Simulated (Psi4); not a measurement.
**Single-point calculation of SnH₃OF**

System: SnH₃OF.
Method: M06-2X/def2-SVP, RKS, core potentials def2 (Psi4 1.11).

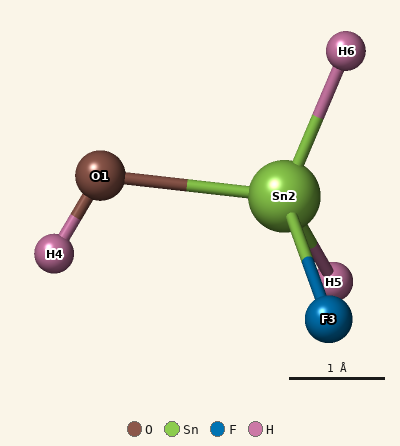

*The structure (ball-and-stick view, seen at a tilt; atoms are numbered from 1 in the order of the input). Sticks mark near contacts.*

### Input file (calc.inp)
```
memory 1600 MB

molecule {
  0 1
  O     -1.580425    -0.097343    -0.427760
  Sn     0.136275     0.491557     0.280940
  F      1.409100    -1.315100     0.302100
  H     -1.534625    -0.450043    -1.319460
  H      0.930075     1.552757    -0.784860
  H     -0.148525     0.932357     1.889140
  symmetry c1
}


result = energy('m06-2x/def2-SVP')
print_variables()
```

Run on 1 thread of Intel Xeon (Granite Rapids), 64 GiB of memory available, shared host.

Run as:
```bash
psi4 -i calc.inp -o calc.out -n 1
```

### What the program printed
```
Psi4 1.11 release

   => Loading Basis Set <=

    Name: DEF2-SVP
    Role: ORBITAL
    Keyword: BASIS

    !!!  WARNING: ECP capability is in beta. Please check occupations closely.  !!!

         ---------------------------------------------------------
                                   SCF
                              RKS Reference
                        1 Threads,   1525 MiB Core
         ---------------------------------------------------------

  ==> Geometry <==

    Molecular point group: c1
    Full point group: C1

    Geometry (in Angstrom), charge = 0, multiplicity = 1:

       Center              X                  Y                   Z               Mass
    ------------   -----------------  -----------------  -----------------  -----------------
         O           -1.688534804669    -0.315479957855    -0.632712505897    15.994914619570
         SN           0.028165195331     0.273420042145     0.075987494103   119.902201630000
         F            1.300990195331    -1.533236957855     0.097147494103    18.998403162730
         H           -1.642734804669    -0.668179957855    -1.524412505897     1.007825032230
         H            0.821965195331     1.334620042145    -0.989812505897     1.007825032230
         H           -0.256634804669     0.714220042145     1.684187494103     1.007825032230

  Running in c1 symmetry.

  Rotational constants: A =      0.32824  B =      0.15856  C =      0.11402 [cm^-1]
  Rotational constants: A =   9840.42276  B =   4753.45806  C =   3418.23822 [MHz]
  Nuclear repulsion =  137.271113718813154

  Charge       = 0
  Multiplicity = 1
  Electrons    = 42
  Nalpha       = 21
  Nbeta        = 21

  ==> Algorithm <==

  SCF Algorithm Type is DF.
  DIIS enabled.
  MOM disabled.
  Fractional occupation disabled.
  Guess Type is SAD.
  Energy threshold   = 1.00e-06
  Density threshold  = 1.00e-06
  Integral threshold = 1.00e-12

  ==> Primary Basis <==

  Basis Set: DEF2-SVP
    Blend: DEF2-SVP
    Number of shells: 31
    Number of basis functions: 69
    Number of Cartesian functions: 73
    Spherical Harmonics?: true
    Max angular momentum: 2

  Core potential: DEF2-SVP
    Number of shells: 4
    Number of ECP primitives: 18
    Number of ECP core electrons: 28
    Max angular momentum: 3

  ==> DFT Potential <==

   => LibXC <=

    Version 7.1.2

   => Composite Functional: M06-2X <=

    Deriv               =              1
    GGA                 =           TRUE
    Meta                =           TRUE

    Exchange Hybrid     =           TRUE
    MP2 Hybrid          =          FALSE

   => Exchange Functionals <=

    1.0000   XC_HYB_MGGA_X_M06_2X

   => Exact (HF) Exchange <=

    0.5400               HF

   => Correlation Functionals <=

    1.0000   XC_MGGA_C_M06_2X

   => LibXC Density Thresholds  <==

    XC_MGGA_C_M06_2X:  1.00E-12
    XC_HYB_MGGA_X_M06_2X:  1.00E-15

   => Molecular Quadrature <=

    Radial Scheme          =       TREUTLER
    Pruning Scheme         =           NONE
    Nuclear Scheme         =       TREUTLER

    Blocking Scheme        =         OCTREE
    BS radius alpha        =              1
    Pruning alpha          =              1
    Radial Points          =             75
    Spherical Points       =            302
    Total Points           =         130895
    Total Blocks           =           1047
    Max Points             =            256
    Max Functions          =             68
    Weights Tolerance      =       1.00E-15

   => Loading Basis Set <=

    Name: (DEF2-SVP AUX)
    Role: JKFIT
    Keyword: DF_BASIS_SCF

  ==> Integral Setup <==

  DFHelper Memory: AOs need 0.018 GiB; user supplied 0.615 GiB.
  SCF_SUBTYPE=INCORE selected. In-core MEM_DF algorithm will be used.
  Using in-core AOs.

  ==> MemDFJK: Density-Fitted J/K Matrices <==

    J tasked:                   Yes
    K tasked:                   Yes
    wK tasked:                   No
    Memory [MiB]:               629
    Algorithm:                 Core
    Schwarz Cutoff:           1E-12
    Mask sparsity (%):       1.0502
    Fitting Condition:        1E-10

   => Auxiliary Basis Set <=

  Basis Set: (DEF2-SVP AUX)
    Blend: DEF2-UNIVERSAL-JKFIT
    Number of shells: 114
    Number of basis functions: 426
    Number of Cartesian functions: 555
    Spherical Harmonics?: true
    Max angular momentum: 5

  Cached 100.0% of DFT collocation blocks in 0.502 [GiB].

  Minimum eigenvalue in the overlap matrix is 3.2746311178E-02.
  Reciprocal condition number of the overlap matrix is 8.3144022858E-03.
    Using symmetric orthogonalization.

  ==> Pre-Iterations <==

  SCF Guess: Superposition of Atomic Densities via on-the-fly atomic UHF (no occupation information).

   -------------------------
    Irrep   Nso     Nmo
   -------------------------
     A         69      69
   -------------------------
    Total      69      69
   -------------------------

  ==> Iterations <==

                           Total Energy        Delta E     RMS |[F,P]|

   @DF-RKS iter SAD:  -388.78952960498799   -3.88790e+02   0.00000e+00
   @DF-RKS iter   1:  -390.64382424626393   -1.85429e+00   1.13076e-02 ADIIS/DIIS
   @DF-RKS iter   2:  -390.38969137787882    2.54133e-01   1.64417e-02 ADIIS/DIIS
   @DF-RKS iter   3:  -390.88385844706698   -4.94167e-01   7.40269e-04 ADIIS/DIIS
   @DF-RKS iter   4:  -390.88494384718553   -1.08540e-03   1.93443e-04 ADIIS/DIIS
   @DF-RKS iter   5:  -390.88503830817274   -9.44610e-05   6.65215e-05 DIIS
   @DF-RKS iter   6:  -390.88504738573135   -9.07756e-06   4.80804e-05 DIIS
   @DF-RKS iter   7:  -390.88505180708597   -4.42135e-06   5.96976e-06 DIIS
   @DF-RKS iter   8:  -390.88505204202301   -2.34937e-07   1.63845e-06 DIIS
   @DF-RKS iter   9:  -390.88505205661994   -1.45969e-08   2.11412e-07 DIIS
  Energy and wave function converged.

  ==> Post-Iterations <==

   Electrons on quadrature grid:
      Ntotal   =   41.9999857845 ; deviation = -1.422e-05

    Orbital Energies [Eh]
    ---------------------

    Doubly Occupied:

       1A    -25.146645     2A    -19.637235     3A     -5.379650
       4A     -3.696009     5A     -3.694005     6A     -3.692007
       7A     -1.221338     8A     -1.211728     9A     -1.205643
      10A     -1.203092    11A     -1.201924    12A     -1.148301
      13A     -1.070284    14A     -0.613511    15A     -0.526745
      16A     -0.441414    17A     -0.434277    18A     -0.416335
      19A     -0.401196    20A     -0.397002    21A     -0.387299

    Virtual:

      22A     -0.006083    23A      0.016296    24A      0.035825
      25A      0.108440    26A      0.132601    27A      0.192986
      28A      0.230954    29A      0.283144    30A      0.313685
      31A      0.359750    32A      0.394812    33A      0.461243
      34A      0.469852    35A      0.586237    36A      0.687504
      37A      0.731729    38A      0.739753    39A      1.060753
      40A      1.076437    41A      1.132296    42A      1.280715
      43A      1.332709    44A      1.350102    45A      1.383235
      46A      1.466734    47A      1.485878    48A      1.530544
      49A      1.583653    50A      1.607611    51A      1.681076
      52A      1.699460    53A      1.816088    54A      1.906878
      55A      2.285196    56A      2.731932    57A      2.827150
      58A      3.026629    59A      3.028522    60A      3.265298
      61A      3.266041    62A      3.268716    63A      3.272176
      64A      3.325115    65A      3.739550    66A     14.867364
      67A     14.920881    68A     15.275975    69A     51.760806

    Final Occupation by Irrep:
              A
    DOCC [    21 ]
    NA   [    21 ]
    NB   [    21 ]

  @DF-RKS Final Energy:  -390.88505205661994

   => Energetics <=

    Nuclear Repulsion Energy =            137.2711137188131545
    One-Electron Energy =                -894.9137605452367552
    Two-Electron Energy =                 385.1968687008583174
    DFT Exchange-Correlation Energy =     -18.4392739310546112
    Empirical Dispersion Energy =           0.0000000000000000
    VV10 Nonlocal Energy =                  0.0000000000000000
    Total Energy =                       -390.8850520566199407

Computation Completed

Properties will be evaluated at   0.000000,   0.000000,   0.000000 [a0]

Properties computed using the SCF density matrix

 Multipole Moments:

 ------------------------------------------------------------------------------------
     Multipole            Electronic (a.u.)      Nuclear  (a.u.)        Total (a.u.)
 ------------------------------------------------------------------------------------

 L = 1.  Multiply by 2.5417464519 to convert [e a0] to [Debye]
 Dipole X            :          3.9646824           -4.2653704           -0.3006879
 Dipole Y            :         18.1976739          -16.8697197            1.3279542
 Dipole Z            :          6.0044175           -6.3224288           -0.3180113
 Magnitude           :                                                    1.3982156

 ------------------------------------------------------------------------------------

	total time  =          4 seconds =       0.07 minutes

  Variable Map:
  ----------------------------------------------------------------------------
  "CURRENT ENERGY"              =>    -390.885052056620
  "CURRENT REFERENCE ENERGY"    =>    -390.885052056620
  "DD SOLVATION ENERGY"         =>       0.000000000000
  "DFT FUNCTIONAL TOTAL ENERGY" =>    -390.885052056620
  "DFT TOTAL ENERGY"            =>    -390.885052056620
  "DFT VV10 ENERGY"             =>       0.000000000000
  "DFT XC ENERGY"               =>     -18.439273931055
  "GRID ELECTRONS ALPHA"        =>      20.999992892269
  "GRID ELECTRONS BETA"         =>      20.999992892269
  "GRID ELECTRONS TOTAL"        =>      41.999985784538
  "NUCLEAR REPULSION ENERGY"    =>     137.271113718813
  "ONE-ELECTRON ENERGY"         =>    -894.913760545237
  "PCM POLARIZATION ENERGY"     =>       0.000000000000
  "PE ENERGY"                   =>       0.000000000000
  "SCF ITERATION ENERGY"        =>    -390.885052056620
  "SCF ITERATIONS"              =>       9.000000000000
  "SCF TOTAL ENERGY"            =>    -390.885052056620
  "TWO-ELECTRON ENERGY"         =>     385.196868700858
  "XC GRID RADIAL POINTS"       =>      75.000000000000
  "XC GRID SPHERICAL POINTS"    =>     302.000000000000
  "XC GRID TOTAL POINTS"        =>  130895.000000000000

  Array Variable Map:
  ----------------------------------------------------------------------------
  "CURRENT DIPOLE"              =>      -0.300687934632 ... -0.318011321181 1 by 3
  "SCF DIPOLE"                  =>      -0.300687934632 ... -0.318011321181 1 by 3
  "SCF TOTAL ENERGIES"          =>    -388.789529604988 ... -390.885052056620 1 by 10

    Psi4 run time: 0:00:04.11
```

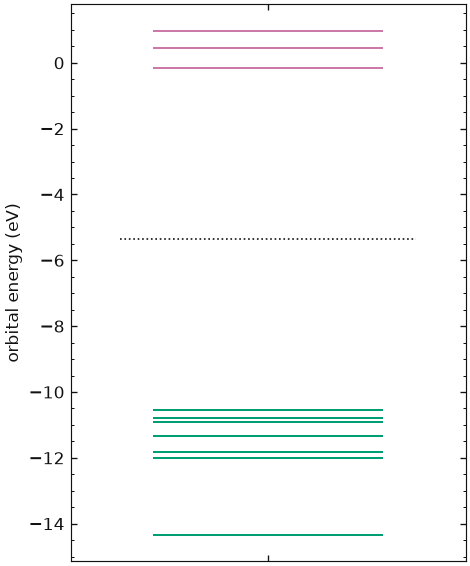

*Orbital energies near the frontier; the dotted line parts filled from empty levels, and levels within 0.02 eV of each other stand side by side.*

Highest filled −10.54 eV, lowest empty −0.17 eV, 10.37 eV apart.

### Key numbers

| quantity | value |
| --- | --- |
| outcome | converged |
| total energy | −390.885052 hartree |
| basis functions | 69 |
| HOMO | −10.54 eV |
| LUMO | −0.17 eV |
| dipole moment | 3.55 D |
| wall time | 5.1 s |
| peak memory | 0.74 GiB |
